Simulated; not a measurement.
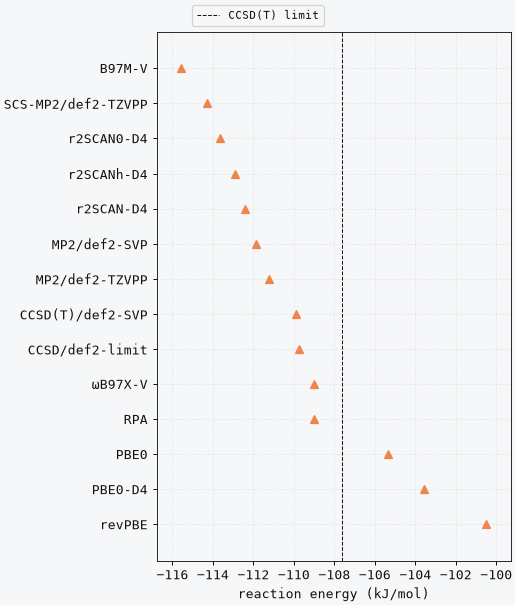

Electronic reaction energy of CH₅FO₂Si (C[Si](O)(O)F) + H₂O (O) → SiH₃O₃F (O[Si](O)(O)F) + CH₄ (C) (SMILES in brackets) at several levels (functionals in def2-TZVPP unless a basis is named), isolated molecules at PBE0-D4 triple-zeta geometries, minima by their frequencies, no zero-point or thermal terms. The line is frozen-core CCSD(T) at the basis limit (MP2 extrapolated from triple and quadruple zeta, plus CCSD(T) less MP2 in a smaller set). RPA holds a correlation term that converges slowly with the basis, so part of the distance to the limit is basis error. No dispersion term is added to PBE0 and revPBE. The distance of SCS-MP2/def2-TZVPP, MP2/def2-SVP, MP2/def2-TZVPP and CCSD(T)/def2-SVP to the limit includes basis error.

**What do zero-point energy and temperature add?**

Zero-point change 1.8 kJ/mol; at 298.15 K and 1 bar the CCSD(T) limit plus thermal terms gives an enthalpy of reaction of −106.8 and a free energy of −101.4 kJ/mol (harmonic PBE0-D4 modes, ideal gas).

**Give the values.**

```csv
level,kJ/mol,less CCSD(T) limit
B97M-V,−115.6,−7.9
SCS-MP2/def2-TZVPP,−114.3,−6.7
r2SCAN0-D4,−113.7,−6.0
r2SCANh-D4,−112.9,−5.3
r2SCAN-D4,−112.4,−4.8
MP2/def2-SVP,−111.9,−4.2
MP2/def2-TZVPP,−111.3,−3.6
CCSD(T)/def2-SVP,−109.9,−2.3
CCSD/def2-limit,−109.7,−2.1
ωB97X-V,−109.0,−1.4
RPA,−109.0,−1.4
PBE0,−105.4,2.3
PBE0-D4,−103.6,4.1
revPBE,−100.5,7.1
CCSD(T) limit,−107.6,0.0
```
